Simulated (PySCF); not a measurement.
**C3H7ClGe (SMILES [Cl][GeH]1[CH2]C[CH2]1): density, localisation and related maps**

Input

```
{"job": {"kind": "uv", "xc": "wB97X-D", "basis": "def2-SVPD", "nstates": 8, "ntriplets": 3}, "charge": 0, "multiplicity": 1}
Cl    -0.782326     2.169652    -2.179881
Ge    -0.620654     1.208113    -0.295696
C     -0.920158    -0.777797    -0.222001
C      0.413764    -0.927076     0.532301
C      1.145953     0.384103     0.191510
H     -1.331853     2.113621     0.721465
H     -0.862721    -1.212021    -1.219912
H     -1.775592    -1.212147     0.289006
H      0.227412    -0.976558     1.604815
H      0.971861    -1.818321     0.245866
H      1.760427     0.776789     0.997679
H      1.775085     0.270957    -0.691179
```

Launched as:

```sh
OMP_NUM_THREADS=1 python probes_run.py task.json out
```

Geometry: GFN2-xTB.

All numbers below come from PySCF, wB97X-D/def2-SVPD, SCF density, gas phase.

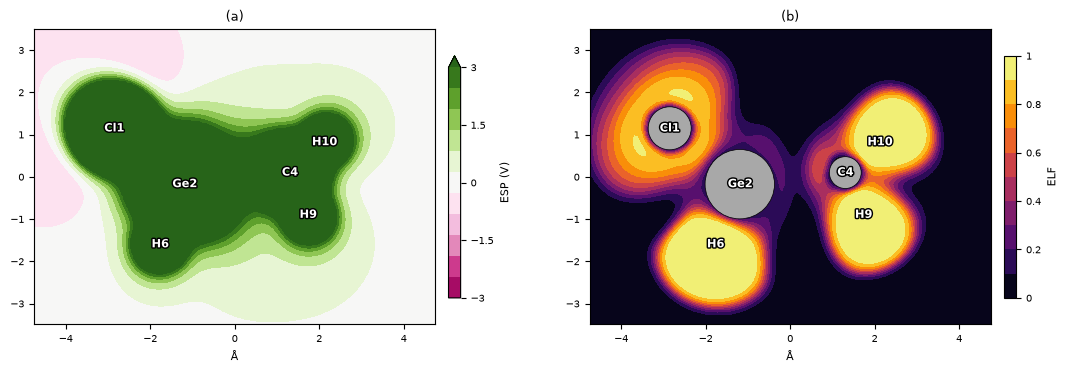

Figure 1. (a) molecular electrostatic potential; (b) ELF on the plane of atoms H9, C4 and H10. Grey discs cover the atomic cores in the ELF map.

> What does the map show?

The section cuts through Cl, Ge, C and H sites.
Ge–Cl (2.12 Å): the ELF peaks at about 0.85 in the valence shell of Cl, 0.8 Å from its nucleus, and is about 0.65 at the midpoint.
C–H (1.09 Å): the ELF climbs to about 1 towards the hydrogen, as it does in any bond to H: a covalent bond by its length.
Ge–H (1.54 Å): the ELF climbs to about 1 towards the hydrogen.
The ELF also peaks beside Cl1, away from the bonds: lone-pair regions.
In this plane, outside the dense part of the molecule, the potential is most negative (−0.7 V) near Cl1.

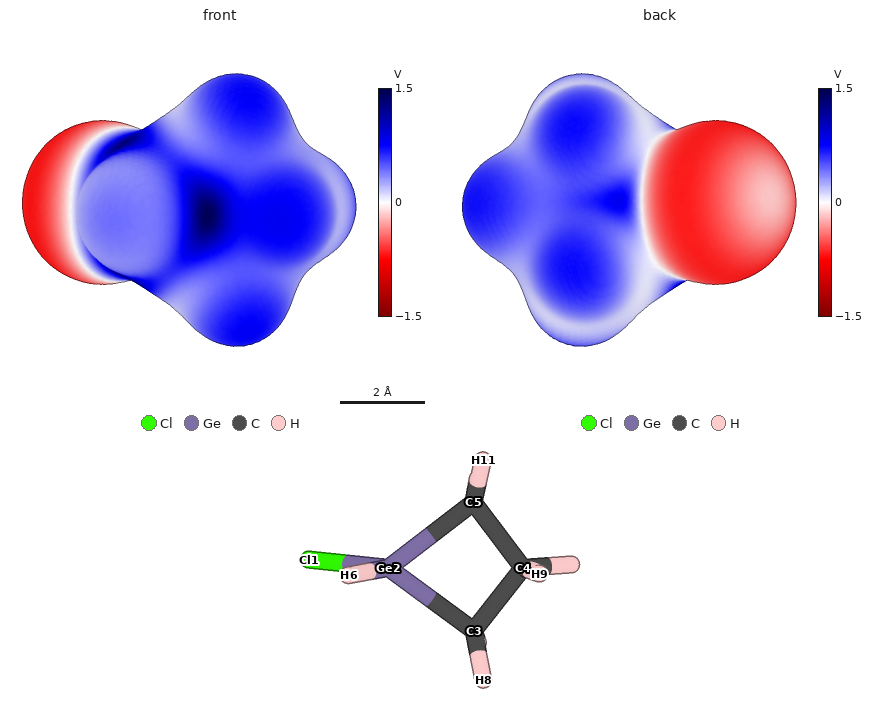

Figure 2. The molecular electrostatic potential painted on the density surface at 0.002 e/bohr³, seen from the front and from behind; the colour scale runs from red (negative) to blue (positive). The bare structure is drawn below in the same view.

> Which sites attract a positive test charge, and which a negative one?

A positive charge is drawn to the negative regions and a negative charge to the positive ones. The most negative region (about −0.7 V) lies over Cl1, the most positive (about +1.3 V) over Ge2.

> What dipole moment does the calculation give?

Its dipole moment is 2.17 D.

Cost: the TDDFT wB97X-D/def2-SVPD run behind this (12 atoms in its input) took 54 s (wall time) on one thread of Arm Neoverse N1, with a peak memory of 0.79 GiB. The host was shared with other jobs.
